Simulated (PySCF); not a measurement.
## Electronic structure of C6H7FO in real space

```yaml
atoms:
  - { symbol: F, position_ang: [-1.0310, -1.7233, 1.1954] }
  - { symbol: C, position_ang: [-1.2154, -0.4061, 0.8536] }
  - { symbol: C, position_ang: [-2.1190, -0.1325, -0.3181] }
  - { symbol: C, position_ang: [-1.1791, 0.4912, -1.0247] }
  - { symbol: C, position_ang: [-0.0881, 0.2288, -0.0184] }
  - { symbol: C, position_ang: [1.1769, -0.5634, -0.3557] }
  - { symbol: C, position_ang: [1.9124, 0.6279, 0.2626] }
  - { symbol: O, position_ang: [0.6750, 1.3018, 0.5224] }
  - { symbol: H, position_ang: [-1.4344, 0.1421, 1.7730] }
  - { symbol: H, position_ang: [-3.1520, -0.3734, -0.4783] }
  - { symbol: H, position_ang: [-1.1628, 1.0134, -1.9622] }
  - { symbol: H, position_ang: [1.3425, -0.7155, -1.4186] }
  - { symbol: H, position_ang: [1.2696, -1.5048, 0.1786] }
  - { symbol: H, position_ang: [2.5446, 1.2026, -0.4184] }
  - { symbol: H, position_ang: [2.4562, 0.4192, 1.1869] }
```

Geometry: GFN2-xTB.

Theory: PBE0/pcSseg-1, SCF density, gas phase, non-relativistic in PySCF 2.14.0.

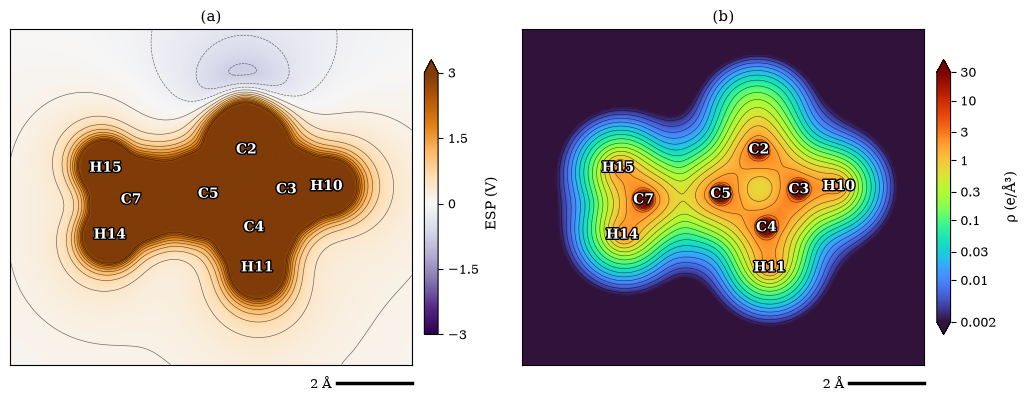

Figure 1. (a) molecular electrostatic potential; (b) electron density on the plane of atoms C5, C4 and H11.

Interpret the plot.

The section cuts through C and H sites. C–C (1.33 Å): ρ is about 2.3 e/Å³ halfway. C–H (1.07 Å): the density is about 2.1 e/Å³ at the midpoint. C–C (1.50 Å): ρ is about 1.7 e/Å³ halfway. In this plane, outside the dense part of the molecule, the potential is most negative (−0.7 V) near F1, which lies off the plane.

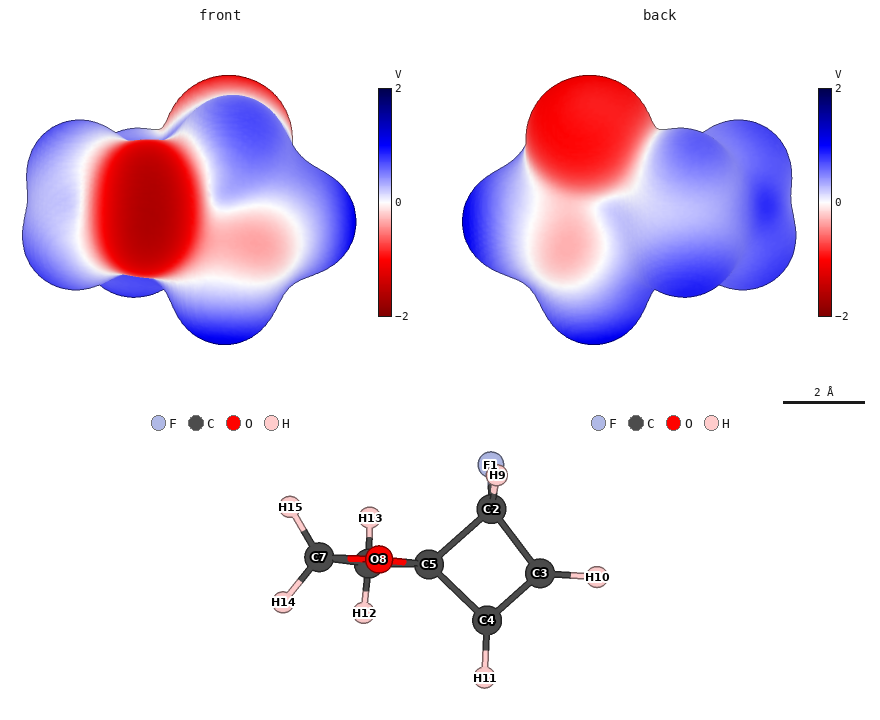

Figure 2. The electrostatic potential painted on the density surface at 0.002 e/bohr³, seen from the front and from behind; red is negative and blue positive. The bare structure is drawn below in the same view.

Describe the electrostatic potential map.

The most negative region (about −1.6 V, or −37 kcal/mol for a unit charge) lies over O8, the most positive (about +1.1 V, or +25 kcal/mol for a unit charge) over H10 and H11. O8 is a likely acceptor of a hydrogen bond.

How polar is the molecule by this calculation?

Its dipole moment is 1.48 D.

Run time: the PBE0/pcSseg-1 NMR shielding run behind this (15 atoms in its input) took 52 s (wall time) on one thread of Arm Neoverse N1, with a peak memory of 0.77 GiB. The host was shared, so the time is rough.
